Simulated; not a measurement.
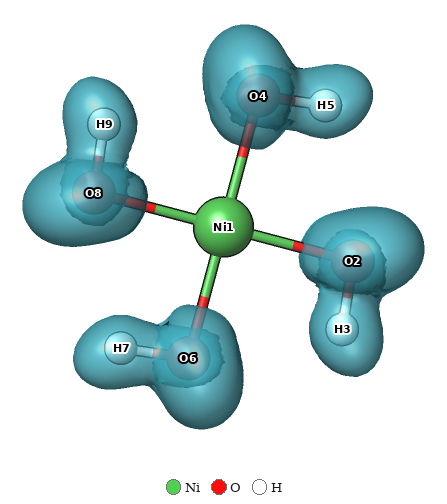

H$_{4}$NiO$_{4}$ (charge −2). Isosurface of the electron localisation function at 0.75 (cyan), seen at an oblique angle. Only the valence region is drawn (cores and ρ < 0.01 e/Å³ removed).

Geometry: PBE-D4/def2-SVPD; the highest occupied orbital lies above zero, a sign that basis and functional describe the outermost electron poorly.

Method: RKS PBE0-D4/def2-TZVPD.

Input file:

```
crystal:
  periodic: [false, false, false]
  atoms:
    - {symbol: Ni, position_ang: [0.006582, 0.011801, -0.009397]}
    - {symbol: O, position_ang: [0.473053, 1.004740, 1.568541]}
    - {symbol: H, position_ang: [-0.369003, 1.492408, 1.641286]}
    - {symbol: O, position_ang: [1.703177, -0.888593, 0.056372]}
    - {symbol: H, position_ang: [2.020707, -0.458419, 0.872595]}
    - {symbol: O, position_ang: [-1.693285, 0.906322, -0.070486]}
    - {symbol: H, position_ang: [-2.035486, 0.431882, -0.851445]}
    - {symbol: O, position_ang: [-0.462381, -0.985584, -1.583786]}
    - {symbol: H, position_ang: [0.356636, -1.514566, -1.623669]}
basis:
  gaussian: {orbitals: def2-TZVPD, initial_orbitals: start.molden}
total_charge: -2
hamiltonian: {xc: pbe0, dispersion: d4}
scf: {omitted_lower_state_checks: [starts]}
output: {orbitals: {seedname: orbitals}}
```

Run with:

```sh
dft run in.yaml --threads 4 --pin off --events-out ev --progress --plain --max-ram 8704MiB
```

Describe the localisation domains.

Answer. The ELF exceeds this value in four joined regions spread over several atoms (H, O), in which their bonds and any lone pairs are merged.

Values along some short contacts:
Ni–O (1.92 Å): the ELF peaks at about 0.90 in the valence shell of O, 0.6 Å from its nucleus, and is about 0.20 at the midpoint. O–H (0.98 Å): the ELF climbs to about 1 towards the hydrogen, as it does in any bond to H; an ordinary covalent bond to hydrogen.

Run time: the PBE0-D4/def2-TZVPD single point behind this (9 atoms in its input) took 5 s on 4 threads of Arm Neoverse V1. The host was shared with other jobs. The program was a development build.
